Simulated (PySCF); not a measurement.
C₄H₁₂OSi (SMILES CC(C)(C)O[SiH3])

Input file:

```
{"job": {"kind": "nmr", "xc": "PBE0", "basis": "pcSseg-1"}, "charge": 0, "multiplicity": 1}
C     -0.655690    -0.735486    -1.215389
C     -0.385713     0.179122    -0.019413
C     -0.692661    -0.553788     1.287692
C     -1.237142     1.448689    -0.124003
O      0.956849     0.601669    -0.030096
Si     2.377513    -0.152733     0.045420
H     -1.710400    -0.992266    -1.264171
H     -0.370379    -0.230967    -2.135277
H     -0.072267    -1.648477    -1.126067
H     -0.435394     0.079360     2.133430
H     -0.107048    -1.467692     1.349076
H     -1.748492    -0.805308     1.340972
H     -2.295066     1.201385    -0.119253
H     -1.021585     2.105928     0.714616
H     -0.998752     1.976237    -1.044047
H      2.581339    -1.086921    -1.067911
H      3.258937     1.002194    -0.025881
H      2.547190    -0.914629     1.288647
```

Command:

```sh
OMP_NUM_THREADS=1 python probes_run.py task.json out
```

Geometry: GFN2-xTB.

These are results of PBE0/pcSseg-1, SCF density, gas phase, non-relativistic (PySCF 2.14.0), not measurements.

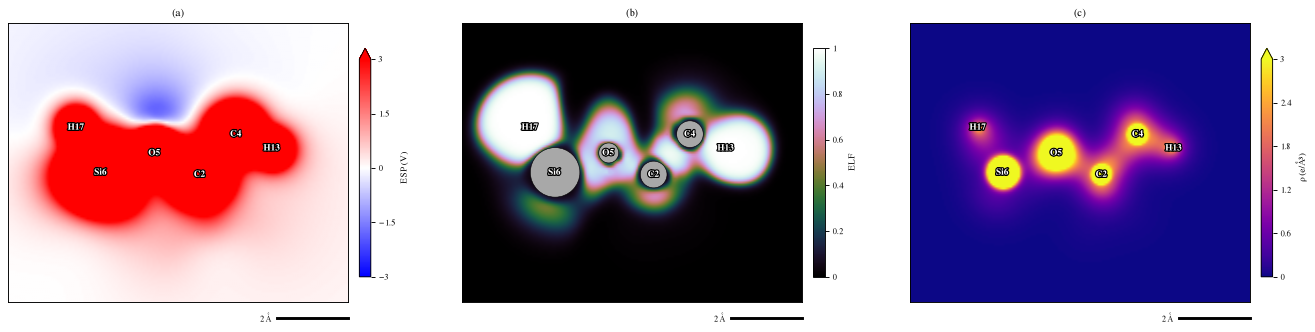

Figure 1. (a) molecular electrostatic potential; (b) ELF; (c) total electron density on the plane of atoms C2, C4 and H13. Grey discs cover the atomic cores in the ELF map.

### Describe what can be read from this map.

The plane passes through C, O, Si and H nuclei.
C–O (1.41 Å): ρ is about 2 e/Å³ halfway, with its minimum of 1.7 e/Å³ about 0.5 Å from C; the ELF peaks at about 0.90 between the atoms, as expected for a shared but strongly polarised pair.
C–C (1.53 Å): ρ is about 1.7 e/Å³ halfway; the ELF peaks at about 0.95 between the atoms; a covalent bond.
Si–O (1.61 Å): ρ is about 1.2 e/Å³ halfway; the ELF peaks at about 0.85 between the atoms, as expected for a polar covalent bond.
C–H (1.09 Å): ρ at the midpoint is about 2 e/Å³; the ELF climbs to about 1 towards the hydrogen, as it does in any bond to H; an ordinary covalent bond to hydrogen.
Si–H (1.45 Å): ρ at the midpoint is about 0.83 e/Å³; the ELF climbs to about 1 towards the hydrogen.
The ELF also peaks beside O5, away from the bonds: lone-pair regions.
In this plane, outside the dense part of the molecule, the potential is most negative (−1.8 V) near O5.

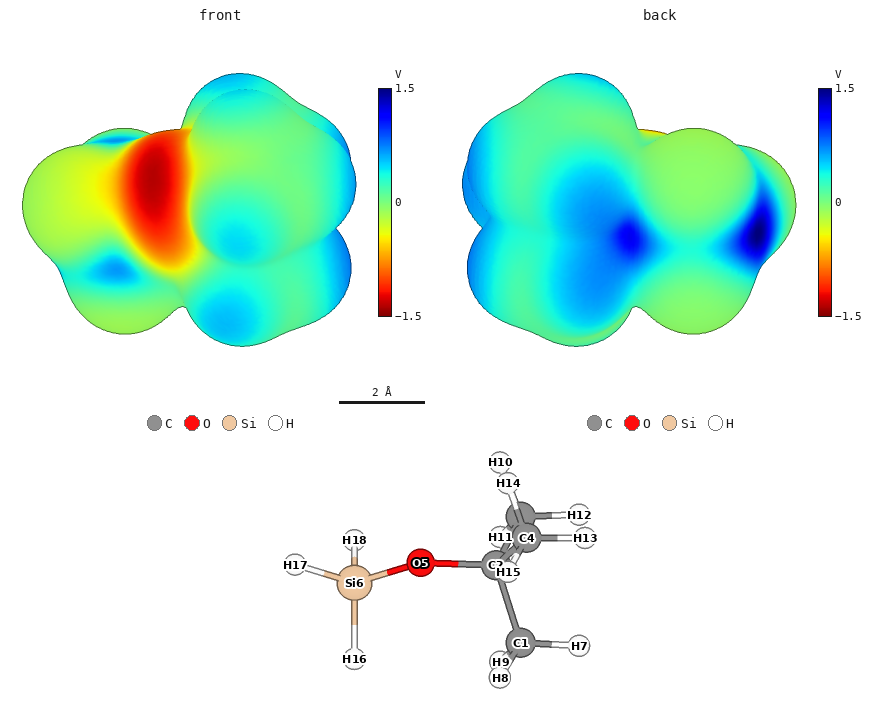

Figure 2. The electrostatic potential painted on the density surface at 0.002 e/bohr³, seen from the front and from behind; the colour scale runs from red (negative) to blue (positive). The bare structure is drawn below in the same view.

### Where is the surface potential most negative and most positive?

The most negative region (about −1.3 V) lies over O5, the most positive (about +1.3 V) over Si6. O5 is a likely acceptor of a hydrogen bond.

### How polar is the molecule by this calculation?

Its dipole moment is 1.28 D.

Time and hardware: the PBE0/pcSseg-1 NMR shielding run behind this (18 atoms in its input) took 54 s on one thread of Arm Neoverse N1, with a peak memory of 0.85 GiB. The host was shared with other jobs.
